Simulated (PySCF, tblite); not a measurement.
# C3H7BCl2Ge: geometry, infrared bands and NMR shifts

Aim: predict the infrared bands and NMR shifts of C3H7BCl2Ge (`[CH3][GeH2]/[CH]=C\B(Cl)Cl`).

Programs: tblite 0.8.0 and PySCF 2.14.0, with density-fitted response routines of our own. Each step states its level of theory. These are calculated values for one molecule in the gas phase, unless marked as measured. Atoms count from 0, in the outputs and in this text.

### 1 Starting geometry

14 atoms, charge 0, multiplicity 1; geometry from: force field or distance geometry start.

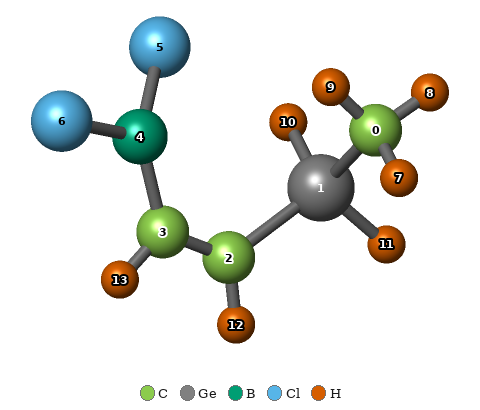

The starting geometry (carbon green, germanium grey, boron teal, chlorine blue, hydrogen orange), atoms numbered.

### 2 Relaxing the molecule with GFN2-xTB

The job: settings as JSON, then the geometry in Å.

```
{"job": {"kind": "relax", "xc": "GFN2-xTB", "basis": "xTB"}, "charge": 0, "multiplicity": 1}
C     -1.927600     0.146200     0.507700
Ge    -0.879400    -0.799900    -0.823700
C      0.715200     0.211500    -1.257000
C      1.653300     0.626100    -0.406000
B      1.748800     0.273200     1.147600
Cl     1.243700    -1.369000     1.816800
Cl     2.882600     1.299800     2.172300
H     -2.193200     1.156900     0.119400
H     -2.859200    -0.425100     0.717700
H     -1.359600     0.260700     1.450700
H     -0.506700    -2.221800    -0.307400
H     -1.730800    -0.976000    -2.095300
H      0.780400     0.539800    -2.283300
H      2.431700     1.277200    -0.781700
```

Command:

```sh
> OMP_NUM_THREADS=1 python probes_run.py task.json out
```

This one command runs all jobs of the session in turn.

What it wrote:

```text
step      E/eV     max force
  0    -605.50668    2.059
  1    -605.69677    1.674
  2    -605.88238    0.872
  3    -605.91431    0.530
  4    -605.94145    0.315
  5    -605.95035    0.314
  6    -605.96065    0.275
  7    -605.96870    0.264
  8    -605.98217    0.355
  9    -605.99554    0.308
 10    -606.00659    0.217
 11    -606.01364    0.236
 12    -606.01851    0.194
 13    -606.02285    0.158
 14    -606.02722    0.170
 15    -606.03131    0.242
 16    -606.03504    0.251
 17    -606.03786    0.187
 18    -606.03968    0.105
 19    -606.04078    0.083
 20    -606.04154    0.098
 21    -606.04218    0.091
 22    -606.04272    0.059
 23    -606.04328    0.066
 24    -606.04403    0.096
 25    -606.04508    0.140
 26    -606.04631    0.152
 27    -606.04738    0.100
 28    -606.04815    0.090
 29    -606.04884    0.104
 30    -606.04963    0.096
 31    -606.05040    0.086
 32    -606.05100    0.076
 33    -606.05149    0.064
 34    -606.05210    0.090
 35    -606.05290    0.126
 36    -606.05369    0.106
 37    -606.05422    0.045
 38    -606.05457    0.045
 39    -606.05496    0.066
 40    -606.05559    0.106
 41    -606.05645    0.111
 42    -606.05725    0.068
 43    -606.05783    0.068
 44    -606.05844    0.091
 45    -606.05933    0.107
 46    -606.06042    0.109
 47    -606.06134    0.074
 48    -606.06195    0.061
 49    -606.06239    0.059
 50    -606.06295    0.071
 51    -606.06377    0.089
 52    -606.06484    0.104
 53    -606.06590    0.101
 54    -606.06684    0.082
 55    -606.06753    0.067
 56    -606.06799    0.054
 57    -606.06833    0.046
 58    -606.06860    0.039
 59    -606.06882    0.037
 60    -606.06900    0.044
 61    -606.06917    0.059
 62    -606.06938    0.049
 63    -606.06974    0.044
 64    -606.07001    0.038
 65    -606.07026    0.050
 66    -606.07053    0.047
 67    -606.07078    0.034
 68    -606.07100    0.033
 69    -606.07121    0.038
 70    -606.07142    0.042
 71    -606.07163    0.038
 72    -606.07181    0.040
 73    -606.07196    0.036
 74    -606.07211    0.042
 75    -606.07235    0.054
 76    -606.07277    0.073
 77    -606.07340    0.078
 78    -606.07400    0.062
 79    -606.07437    0.040
 80    -606.07457    0.043
 81    -606.07474    0.048
 82    -606.07492    0.043
 83    -606.07523    0.027
 84    -606.07532    0.022
 85    -606.07540    0.016
 86    -606.07544    0.013
 87    -606.07547    0.012
 88    -606.07551    0.012
 89    -606.07554    0.012
 90    -606.07556    0.013
 91    -606.07558    0.013
 92    -606.07561    0.015
 93    -606.07565    0.014
 94    -606.07568    0.010
```

Along the way: (not every step is listed)

| step | energy from step 0 (eV) | largest force (eV/Å) |
| --- | --- | --- |
| 0 | 0.0000 | 2.0594 |
| 1 | -0.1901 | 1.6735 |
| 2 | -0.3757 | 0.8717 |
| 3 | -0.4076 | 0.5302 |
| 4 | -0.4348 | 0.3146 |
| 5 | -0.4437 | 0.3136 |
| 6 | -0.4540 | 0.2754 |
| 7 | -0.4620 | 0.2638 |
| 8 | -0.4755 | 0.3546 |
| 16 | -0.5284 | 0.2512 |
| 24 | -0.5374 | 0.0960 |
| 32 | -0.5443 | 0.0755 |
| 40 | -0.5489 | 0.1064 |
| 48 | -0.5553 | 0.0609 |
| 56 | -0.5613 | 0.0542 |
| 64 | -0.5633 | 0.0383 |
| 72 | -0.5651 | 0.0396 |
| 80 | -0.5679 | 0.0435 |
| 88 | -0.5688 | 0.0122 |
| 89 | -0.5689 | 0.0117 |
| 90 | -0.5689 | 0.0127 |
| 91 | -0.5689 | 0.0132 |
| 92 | -0.5689 | 0.0150 |
| 93 | -0.5690 | 0.0137 |
| 94 | -0.5690 | 0.0097 |

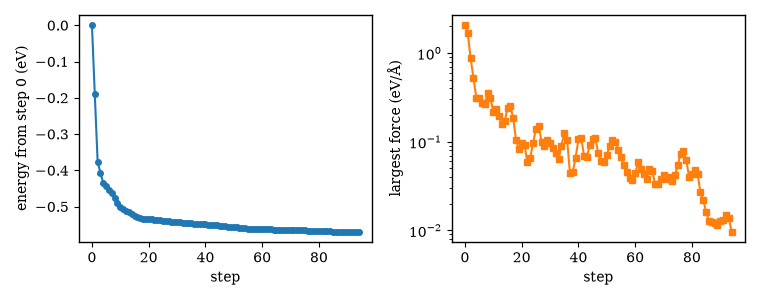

Energy and largest force along the relaxation.

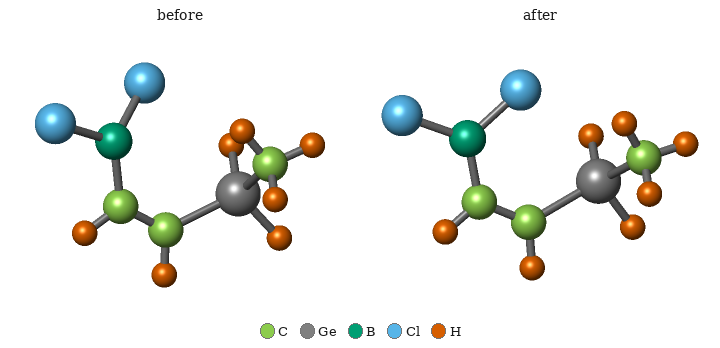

The geometry before (left) and after (right).

Distances of close pairs at the start and the end, largest changes first:

| bond | before (Å) | after (Å) | change (Å) |
| --- | --- | --- | --- |
| B4–Cl5 | 1.844 | 1.712 | -0.132 |
| B4–Cl6 | 1.841 | 1.719 | -0.122 |
| Ge1–H10 | 1.558 | 1.501 | -0.057 |
| C3–B4 | 1.596 | 1.541 | -0.055 |
| C0–Ge1 | 1.941 | 1.972 | +0.031 |
| C0–H7 | 1.115 | 1.087 | -0.028 |
| Ge1–C2 | 1.937 | 1.965 | +0.028 |
| C0–H8 | 1.113 | 1.086 | -0.027 |

The next job starts from the end point, and lists it.

### 3 Vibrational analysis with GFN2-xTB

The job: settings as JSON, then the geometry in Å.

```
{"job": {"kind": "ir", "xc": "GFN2-xTB", "basis": "xTB"}, "charge": 0, "multiplicity": 1}
C     -2.132305     0.063719     0.488112
Ge    -0.789916    -0.828518    -0.647649
C      0.727054     0.320789    -1.138370
C      1.781254     0.694076    -0.403158
B      2.017756     0.251477     1.053467
Cl     0.847937    -0.718516     1.841056
Cl     3.433299     0.716445     1.911459
H     -2.398334     1.019906     0.045545
H     -3.030131    -0.545231     0.535743
H     -1.779862     0.237287     1.498264
H     -0.401877    -2.207523    -0.200775
H     -1.455935    -1.047299    -1.993555
H      0.659594     0.696257    -2.153853
H      2.520786     1.346660    -0.858450
```

What it wrote:

```text
mode    cm-1     km/mol
  1      26.3      0.42
  2      61.4      0.15
  3      97.7      1.45
  4     116.3      4.57
  5     143.7      1.74
  6     184.4      3.63
  7     228.6      4.11
  8     251.2      4.43
  9     435.6      4.75
 10     444.2      9.37
 11     489.7     33.32
 12     509.3     26.59
 13     568.7     15.54
 14     585.4     46.47
 15     625.8     26.99
 16     685.7     56.60
 17     730.6    180.83
 18     803.6    296.45
 19     805.9     47.95
 20     841.4    112.42
 21     904.6    128.66
 22     971.2      0.38
 23    1045.0     93.19
 24    1192.3     14.87
 25    1320.9     24.98
 26    1324.7      8.95
 27    1455.0      0.67
 28    1459.4      0.82
 29    1595.4     48.84
 30    1904.9    466.10
 31    1993.4    403.28
 32    2999.5     33.93
 33    3015.6     43.25
 34    3019.0     12.80
 35    3028.9     15.61
 36    3051.1     37.09
```

The strongest bands and the atoms that carry them (share of the mass-weighted mode):

| cm⁻¹ | km/mol | atoms |
| --- | --- | --- |
| 686 | 56.6 | H11 45 % |
| 731 | 180.8 | H12 30 %, H13 20 %, H11 12 %, C2 11 % |
| 804 | 296.4 | B4 63 % |
| 841 | 112.4 | H9 34 %, H11 21 %, C0 14 %, H7 13 % |
| 905 | 128.7 | H10 51 %, H11 44 % |
| 1045 | 93.2 | B4 64 %, C3 17 %, H12 13 % |
| 1905 | 466.1 | H11 92 % |
| 1993 | 403.3 | H10 92 % |

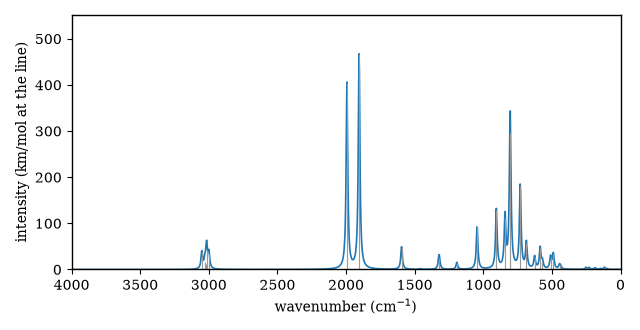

The infrared spectrum from these modes, unscaled. Lines are broadened to a width of 14 cm⁻¹ (Lorentzian).

### 4 Shielding tensors: PBE0/pcSseg-1

The job, as its differences from that of step 3:

```diff
@@ -1,2 +1,2 @@
-{"job": {"kind": "ir", "xc": "GFN2-xTB", "basis": "xTB"}, "charge": 0, "multiplicity": 1}
+{"job": {"kind": "nmr", "xc": "PBE0", "basis": "pcSseg-1"}, "charge": 0, "multiplicity": 1}
 C     -2.132305     0.063719     0.488112
```

Method: GIAO PBE0/pcSseg-1 NMR shielding, non-relativistic, gas phase.

What it wrote:

```text
coarse grid: 58072 points
cycle   1  E = -3139.7441135445  dE =  7.639e-02  |g| = 9.176e-01  |ddm| = 3.528e+00
cycle   2  E = -3139.7178170189  dE =  2.630e-02  |g| = 9.402e-01  |ddm| = 9.682e-01
cycle   3  E = -3139.8215913126  dE = -1.038e-01  |g| = 8.434e-02  |ddm| = 6.010e-01
cycle   4  E = -3139.8227643719  dE = -1.173e-03  |g| = 2.975e-02  |ddm| = 9.262e-02
cycle   5  E = -3139.8229743934  dE = -2.100e-04  |g| = 1.031e-02  |ddm| = 3.201e-02
cycle   6  E = -3139.8230015996  dE = -2.721e-05  |g| = 2.342e-03  |ddm| = 1.045e-02
cycle   7  E = -3139.8230027805  dE = -1.181e-06  |g| = 8.078e-04  |ddm| = 2.410e-03
final grid: 118968 points
cycle   8  E = -3139.8230142713  dE =  9.100e-08  |g| = 1.086e-03  |ddm| = 2.201e-03
cycle   9  E = -3139.8230139458  dE =  3.255e-07  |g| = 1.561e-03  |ddm| = 2.295e-03
cycle  10  E = -3139.8230145481  dE = -6.022e-07  |g| = 1.868e-04  |ddm| = 1.388e-03
cycle  11  E = -3139.8230145569  dE = -8.848e-09  |g| = 2.163e-05  |ddm| = 1.637e-04
cycle  12  E = -3139.8230145570  dE = -1.160e-10  |g| = 4.996e-06  |ddm| = 2.398e-05
converged SCF energy = -3139.8230145570

GIAO shielding tensors (ppm)
atom      isotropic    diamagn.    paramagn.     s11        s22        s33       span
  0 C      189.789     250.339     -60.549    181.797    191.751    195.819     14.022
  1 Ge    1499.778    2754.574   -1254.796   1434.160   1479.028   1586.146    151.986
  2 C        5.104     258.055    -252.950   -125.859    -23.175    164.346    290.205
  3 C       33.289     256.477    -223.188    -82.734     23.472    159.130    241.864
  4 B       48.009     191.752    -143.743     22.134     38.722     83.172     61.037
  5 Cl     688.542    1150.237    -461.695    457.515    674.164    933.948    476.433
  6 Cl     692.270    1146.453    -454.183    428.051    751.615    897.144    469.093
  7 H       31.297      30.094       1.203     26.363     28.063     39.463     13.100
  8 H       31.260      28.515       2.745     26.231     27.428     40.121     13.890
  9 H       30.894      31.038      -0.144     23.999     31.343     37.339     13.340
 10 H       26.891      29.455      -2.565     19.412     24.331     36.929     17.516
 11 H       27.524      29.337      -1.813     20.702     22.047     39.822     19.120
 12 H       23.326      31.521      -8.195     19.495     21.981     28.501      9.006
 13 H       24.276      29.863      -5.587     22.099     22.460     28.270      6.171
```

It took 74 s on 1 thread of Arm Neoverse N1, shared host; peak memory 1 GiB.

The references, computed at this level on geometries of the same kind, shield at (ppm): 1H TMS 31.72, 13C TMS 186.9, 11B BF3·OEt2 100.1, 73Ge GeMe4 1331, 35Cl HCl 950. Their shielding less the atom's gives the shift. The references are single molecules in the gas phase. Atoms listed in one row are averaged.

| atoms | environment | σ (ppm) | δ (ppm) |
| --- | --- | --- | --- |
| C2 | alkene CH | 5.1 | 181.8 |
| C3 | alkene CH | 33.3 | 153.6 |
| C0 | methyl carbon bonded to Ge | 189.8 | -2.9 |
| H12 | hydrogen on an alkene CH | 23.33 | 8.39 |
| H13 | hydrogen on an alkene CH | 24.28 | 7.44 |
| H10, H11 | hydrogen on a germanium bonded to 2 C | 27.21 | 4.51 |
| H7, H8, H9 | hydrogen on a methyl carbon bonded to Ge | 31.15 | 0.57 |
| Ge1 | germanium bonded to 2 C, 2 H | 1500 | -169 |
| B4 | boron bonded to C, 2 Cl | 48.0 | 52.1 |
| Cl5, Cl6 | chlorine bonded to B | 690 | 259 |

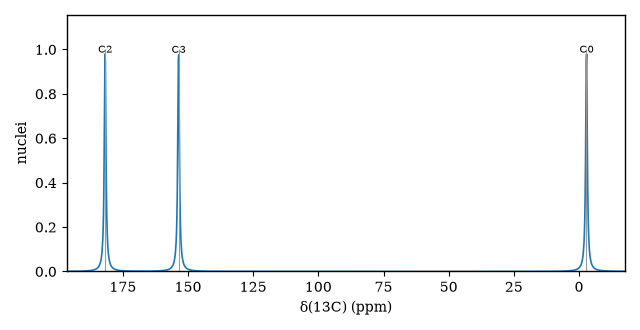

13C lines at the computed shifts, without couplings. Lines are broadened to a width of 0.74 ppm (Lorentzian).

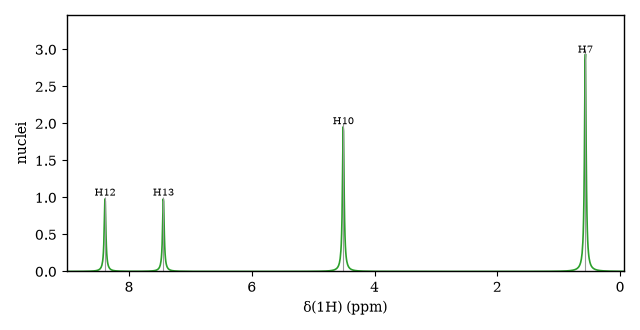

1H lines at the computed shifts, without couplings. Lines are broadened to a width of 0.03 ppm (Lorentzian).

The run also stored atomic charges by several schemes (e):

| atoms | Mulliken | IAO | Hirshfeld | ESP fit |
| --- | --- | --- | --- | --- |
| C0 | -0.53 | -0.67 | -0.21 | -0.47 |
| Ge1 | 0.40 | 0.61 | 0.31 | 0.63 |
| C2 | -0.40 | -0.31 | -0.09 | -0.38 |
| C3 | -0.28 | -0.28 | -0.14 | -0.07 |
| B4 | 0.50 | 0.11 | 0.15 | 0.20 |
| Cl5, Cl6 | -0.18 | -0.02 | -0.02 | -0.11 |

Hirshfeld charges:

C0 -0.21; Ge1 0.31; C2 -0.09; C3 -0.14; B4 0.15; Cl5 0.01; Cl6 -0.06; H7 0.04; H8 0.04; H9 0.03; H10 -0.08; H11 -0.09; H12 0.05; H13 0.04

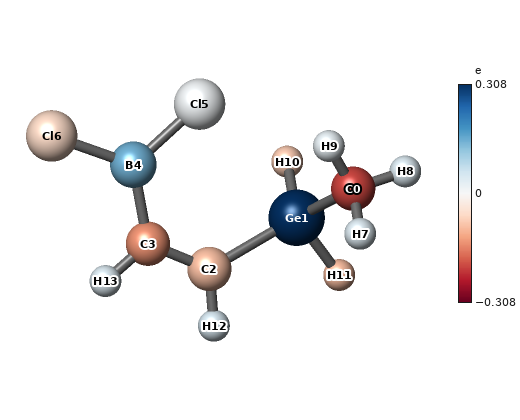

Hirshfeld charges, as colours on the atoms.

Mayer bond orders: C0–Ge1 1.00, Ge1–C2 0.85, C2–C3 1.84, C3–B4 1.04, B4–Cl5 1.10, B4–Cl6 1.14.

The fields below are evaluated on a grid from the run's orbitals.

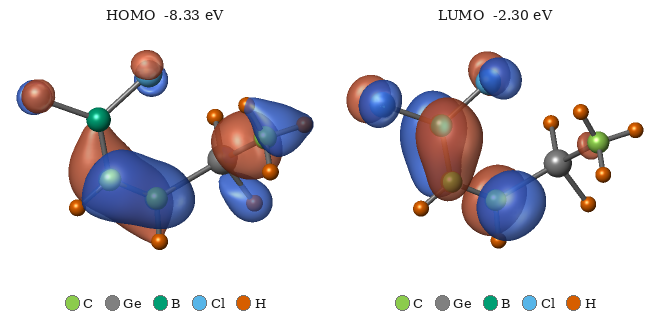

Frontier orbitals at PBE0/pcSseg-1; each surface holds 70 % of the orbital's density, blue and red mark the sign.

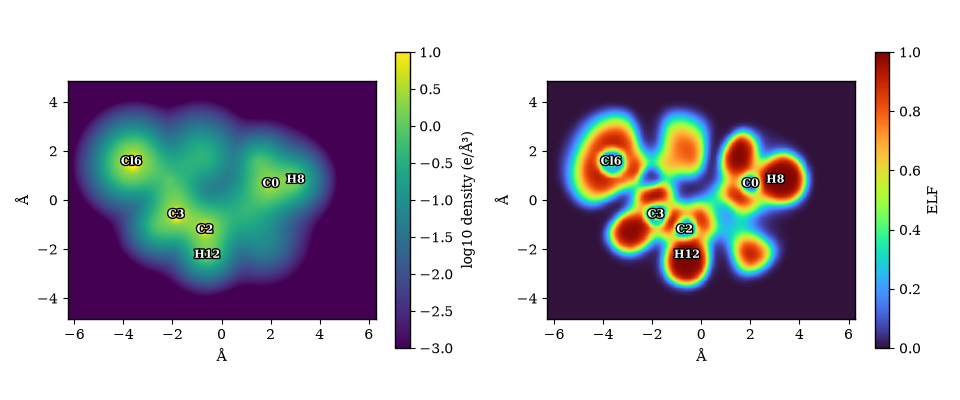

Density (left) and ELF (right) in a plane through or near 6 of the atoms.

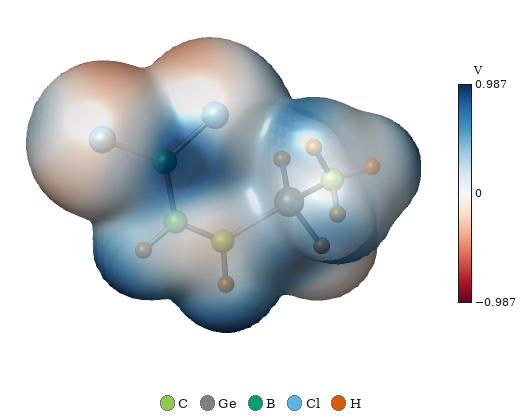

The potential that a unit positive charge feels on the 0.002 e/bohr³ surface, from -0.36 V near Cl6 to 0.99 V near B4.

### 5 Results

| quantity | value |
| --- | --- |
| strongest single infrared mode (GFN2-xTB) | 1905 cm⁻¹, 466 km/mol |
| zero-point energy (GFN2-xTB) | 55.6 kcal/mol |
| 13C shifts against TMS (PBE0/pcSseg-1) | 181.8, 153.6, -2.9 ppm |
| 1H shifts against TMS (PBE0/pcSseg-1, means over atoms taken as alike) | 8.39, 7.44, 4.51, 0.57 ppm |
| 73Ge shifts against GeMe4 (PBE0/pcSseg-1) | -169 ppm |
| 11B shifts against BF3·OEt2 (PBE0/pcSseg-1) | 52.1 ppm |
| 35Cl shifts against HCl (PBE0/pcSseg-1, means over atoms taken as alike) | 259 ppm |
| surface potential, least and greatest | -0.36 V and 0.99 V |

**Reading.** Over 94 steps the energy fell by 0.569 eV; of the close pairs, B4–Cl5 changed most, 1.844 to 1.712 Å. All 36 modes are real, so the xTB geometry is a minimum. The strongest single mode, at 1905 cm⁻¹, moves mainly H11. Unscaled tight-binding wavenumbers are off by several per cent, some by more. Its intensities can rank the bands wrongly. At PBE0/pcSseg-1: Shielding is most anisotropic at Cl5, Cl6 (span 473 ppm, paramagnetic term -458 ppm). By nearest atom (PBE0/pcSseg-1), the HOMO sits on C2, C3 about 26 % each; C0 13 % and the LUMO on B4 33 %; C2 26 %. Spin-orbit coupling is left out, which matters for shieldings and couplings at and beside the heavy atoms.
